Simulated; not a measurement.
# States layer by layer in Pb(511)

The density of states of Pb(511), projected onto the atoms of each layer (PBE-D3(BJ), 18 × 8 k-points in the plane). Symbols along the top name the layers, the dashed line is the Fermi level. The brightest or darkest 1 % of values share one colour.

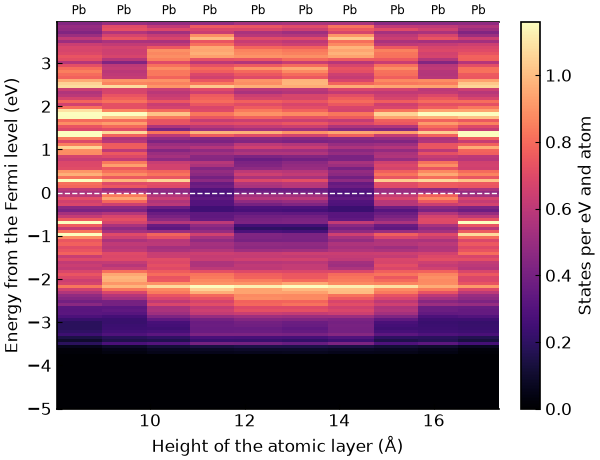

Within 1 eV of the Fermi level the lowest layer holds 0.75 states per eV and atom, the topmost 0.69 and the middle one 0.45. Of the filled states down to −5 eV, those at the surface spread less (root-mean-square width 0.87 eV) than those in the middle (0.92 eV), as atoms with fewer neighbours have narrower bands. Near the lower face the layers keep the bulk's spacing, near the upper one they are relaxed. Spin–orbit coupling is left out.

Unless a measurement is named, the values are calculated.

The run (SCF and DOS, PBE-D3(BJ), Pb, 10 atoms, k-mesh 18×8×1, cutoff 420 eV) took 2.7 min on 4 threads of Intel Xeon Platinum 8488C (Sapphire Rapids), shared host.
